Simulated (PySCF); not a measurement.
```xyz
4
charge 0, multiplicity 1
Th    0.1248    0.2162   -0.1353
S    -0.9448   -1.6367    0.9406
H     1.9712    0.2295    0.7944
H    -0.7870    1.8218    0.7945
```

Computed geometry: B3LYP/RSC97/def2-SVP with core potentials optimisation.

What structure does this define?

Formula H₂STh. The point group is Cs. Coordination: 1 Th trigonal pyramidal.

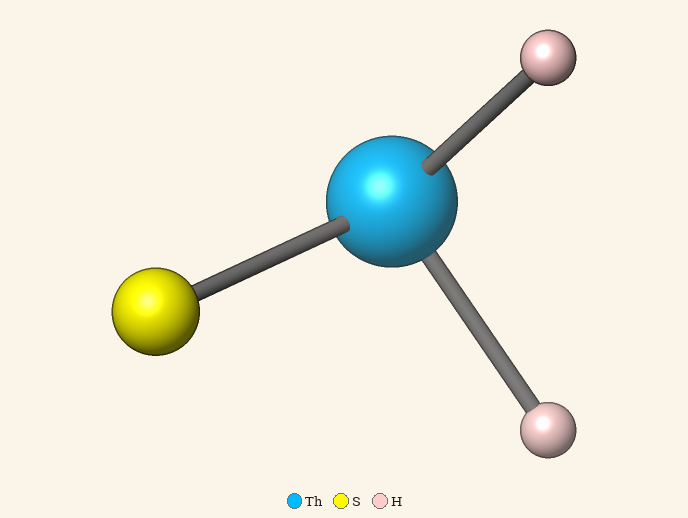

The search tried a few shapes and spins; others may lie lower.

Timing: the calculation behind this (4 atoms in its input) took 44 s (wall time) on 4 threads (processor not recorded).
